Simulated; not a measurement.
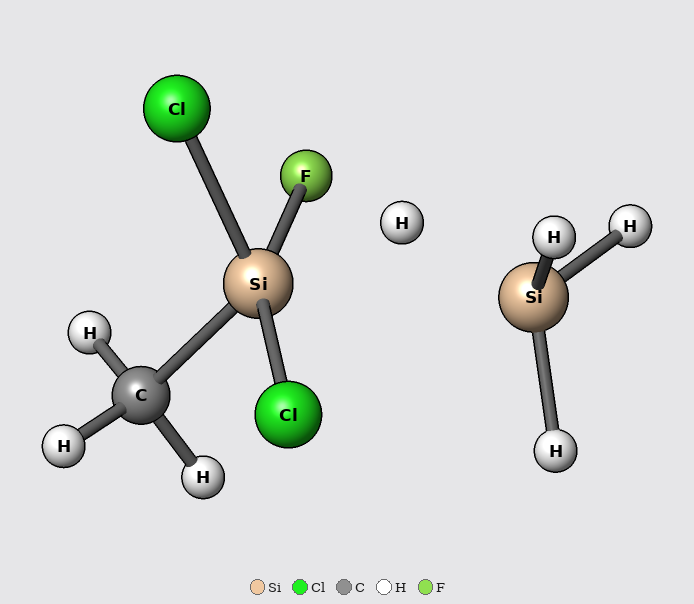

Sticks follow a distance rule. Harmonic vibrations computed with RKS PBE0-D4/def2-TZVP at a stationary point of the same level.

How many imaginary frequencies does it have?

A first-order saddle point: one imaginary frequency, 1047i cm⁻¹.

List the wavenumbers.

33 modes: 1047i, 48, 133, 145, 179, 199, 236, 249, 273, 336, 365, 394, 424, 476, 525, 591, 762, 794, 843, 855, 880, 921, 947, 1282, 1441, 1441, 1627, 2191, 2267, 2290, 3057, 3142, 3169 cm⁻¹.

The PBE0-D4/def2-TZVP vibrational analysis behind this (13 atoms in its input) took 97 s of wall time on one NVIDIA H100 GPU, with 4 threads of AMD EPYC 7R13. The host and GPU were shared with other jobs. The program was a development build.
